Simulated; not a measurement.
# C3H6Mg: what the fields show

Input file:

```
basis:
  gaussian:
    orbitals: def2-TZVPD
crystal:
  periodic: [false, false, false]
  atoms:
    - {symbol: C, position_ang: [0.151356, 0.672737, -0.808599]}
    - {symbol: C, position_ang: [0.605564, -0.469556, -1.449288]}
    - {symbol: C, position_ang: [0.661040, 1.220693, 0.403479]}
    - {symbol: Mg, position_ang: [0.095002, -0.875173, 0.872126]}
    - {symbol: H, position_ang: [-0.186504, -2.236724, 1.840847]}
    - {symbol: H, position_ang: [1.742996, 1.121457, 0.587959]}
    - {symbol: H, position_ang: [0.222150, 2.143217, 0.788491]}
    - {symbol: H, position_ang: [-0.816921, 1.067838, -1.151570]}
    - {symbol: H, position_ang: [0.101696, -0.857160, -2.335509]}
    - {symbol: H, position_ang: [1.627280, -0.838258, -1.270217]}
magnetization:
  spin_polarized: false
  initial_magnetization: 0
hamiltonian:
  xc: pbe0
output: {forces: true, orbitals: {seedname: orbitals}}
```

Launched as:

```sh
dft run input.yaml --threads 2 --pin off --max-ram 4350MiB --events-out events.jsonl --progress --plain --runs-dir runs
```

Geometry: PBE0-D3(BJ)/def2-SVP.

Method: isolated molecule in a Gaussian basis; Kohn-Sham density functional theory, functional PBE0.

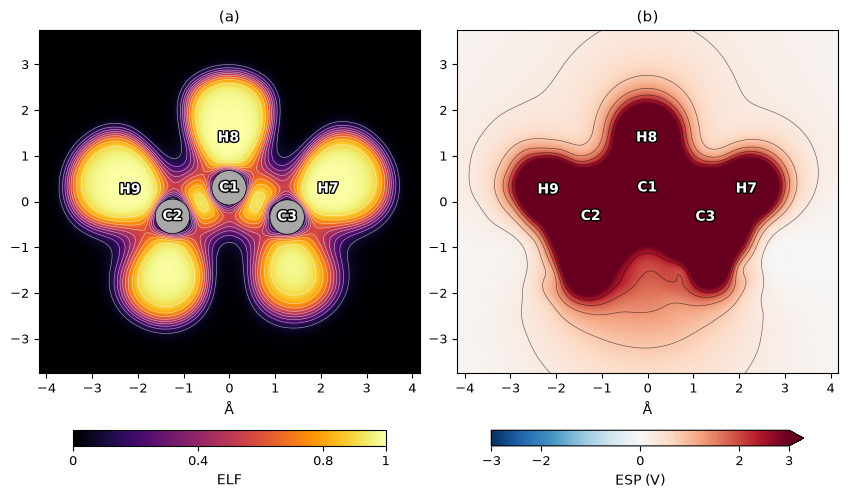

Figure 1. (a) electron localisation function; (b) molecular electrostatic potential on the plane of atoms C1, C2 and H9. Grey discs cover the atomic cores in the ELF map.

**Describe what can be read from this map.**

Atoms in the plane: C and H. C–C (1.39 Å): the ELF peaks at about 0.95 between the atoms: localised, covalent bonding. C–H (1.09 Å): the ELF climbs to about 1 towards the hydrogen, as it does in any bond to H: an ordinary covalent bond to hydrogen. The potential has no marked negative region in this plane.

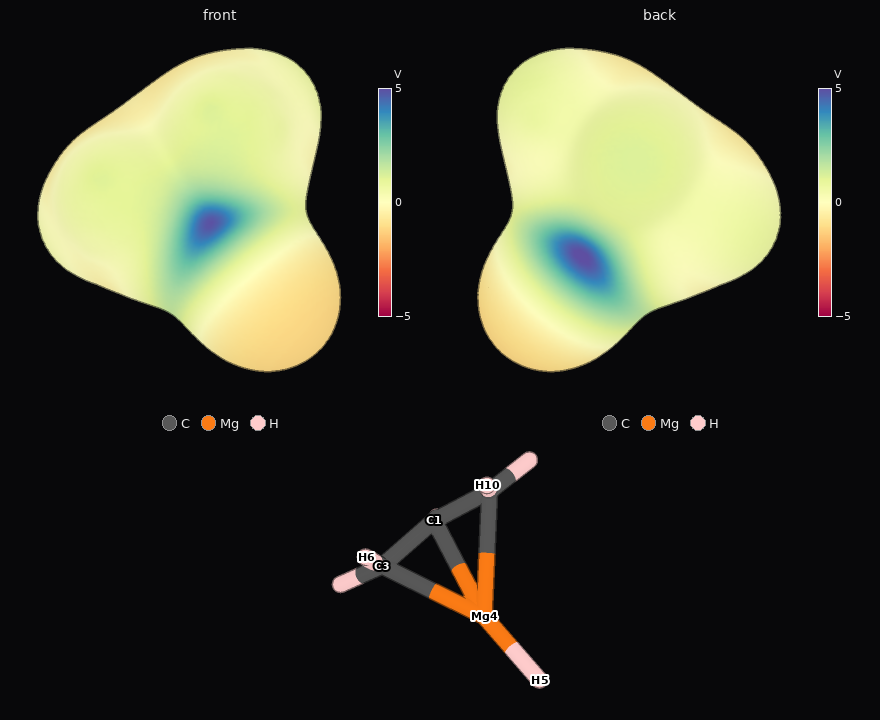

Figure 2. The molecular electrostatic potential painted on the density surface at 0.002 e/bohr³, seen from the front and from behind; red is negative and blue positive. The bare structure is drawn below in the same view.

**Where is the surface potential most negative and most positive?**

The most negative region (about −1.1 V, or −25 kcal/mol for a unit charge) lies over H5, the most positive (about +4.7 V, or +108 kcal/mol for a unit charge) over Mg4.

**What dipole moment does the calculation give?**

Its dipole moment is 1.31 D.

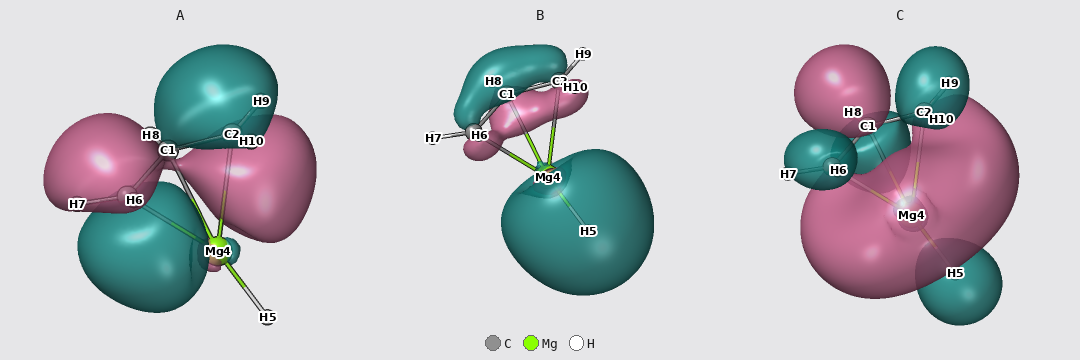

Figure 3. Three frontier orbitals at ±0.06 Å⁻³ᐟ² (teal and pink are the two phases), in no order.

**Order the three orbitals by energy and name them.**

B is the HOMO−1 (−7.57 eV). By Hirshfeld shares it lies mainly on H5 (about 60 %) and Mg4 (about 35 %). A is the HOMO (−5.90 eV). It lies mainly on C3 (about 35 %), C2 (about 30 %), Mg4 (about 15 %) and C1 (about 10 %). C is the LUMO (−0.78 eV). By Hirshfeld shares it lies mainly on Mg4 (about 40 %), C1 (about 20 %), C2 (about 15 %), C3 (about 10 %) and H5 (about 5 %).

**What is the HOMO–LUMO gap?**

5.12 eV between the orbital energies.

The run behind this (10 atoms in its input) took 5.4 s on 2 threads of Intel Xeon Platinum 8259CL (Skylake/Cascade Lake). The host was shared, and the program was a development build.
